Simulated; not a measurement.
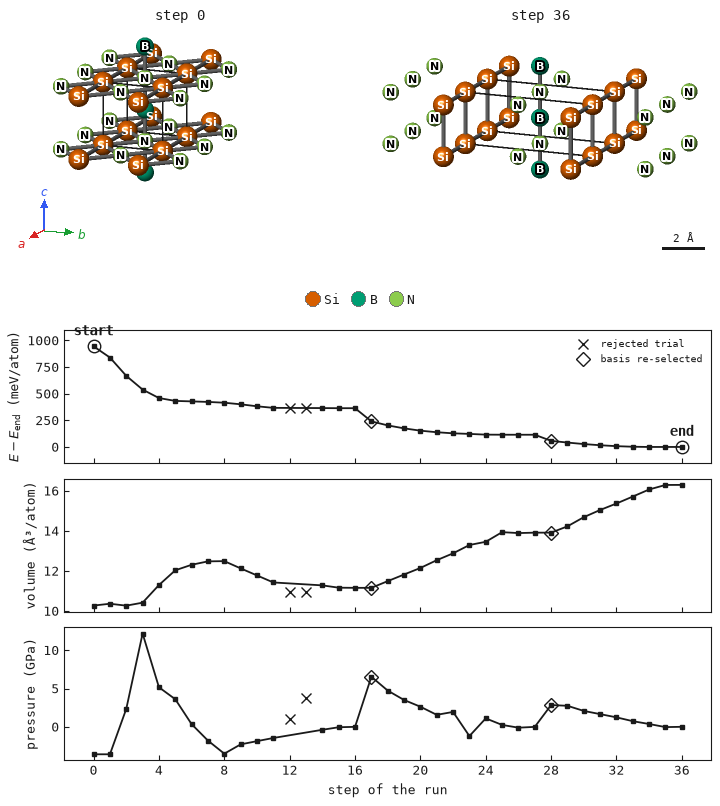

First and last geometry of a relaxation of crystalline SiBN (a generated structure, set up in Pmmm), with the history of the run. Style: ball-and-stick. Shown: the cell of the calculation, slightly off an axis.

Method: DFT PBE, scalar-relativistic, plane waves, PAW.

Input
```yaml
crystal:
  lattice:
    - [3.11284038, 0.0, 0.0]
    - [0.0, 3.1342516, 0.0]
    - [0.0, 0.0, 3.15825315]
  atoms:
    - { symbol: Si, position: [0.0, 0.0, 0.0] }
    - { symbol: B, position: [0.5, 0.5, 0.5] }
    - { symbol: "N", position: [0.5, 0.5, 0.0] }
basis:
  ecutwfc: 420
kpoints:
  mp_grid: { grid: [14, 14, 14] }
hamiltonian:
  xc: pbe
scf:
  occupations: { method: gaussian, width: 0.1 }
output:
  forces: true
  stress: true
  eigenvalues: true
  write_density: true
  write_potential: true
  elf: true
  volumetric_format: npy
relax:
  adjacent_minimum: "off"
  f_tol: 0.01
  max_steps: 80
  cell: { stress_tol: 0.05 }
```

Launched with:
```bash
dft run input.yaml --threads 1 --pin off --max-ram 2560MiB --backend cpu --events-out ev --progress --plain --runs-dir out
```

> Did the run converge, and what did it change?

The run was cut off at its time limit before the relaxation converged, so the last structure is only a point on the way. The energy falls by 945 meV per atom in 32 accepted moves (36 points after the start). All forces vanish by symmetry, so only the cell relaxes. Pressure: −3.59 GPa at the start and 0.00 GPa at the end. The line search rejected the trial steps at points 12, 13 of the run, counted from 0. The SCF was repeated twice at an unchanged geometry on a basis and grid sized afresh for the cell, which shifted the energy by 124 meV per atom at most. The atoms keep their places relative to the cell (all moves are under 0.005 Å). The volume changes by +58.6 %, with a 3.113 → 2.816 Å (−9.5 %), b 3.134 → 6.694 Å (+113.6 %), c 3.158 → 2.593 Å (−17.9 %). Among the contacts that change: Si1–N3 2.209 → 3.631 Å, Si1–B2 2.715 → 3.856 Å, Si1–Si1 3.158 → 2.593 Å, Si1–Si1 (another image) 3.113 → 2.816 Å. Near contacts open: Si1–N3 (2.21 → 3.63 Å). The space group stays Pmmm (No. 47).

The PBE cell relaxation behind this (3 atoms in its input) was stopped at its time limit after 7.7 min of wall time on one thread of Arm Neoverse V2, with a peak memory of 0.51 GiB. The host was shared, so the time is rough. The program was a development build.
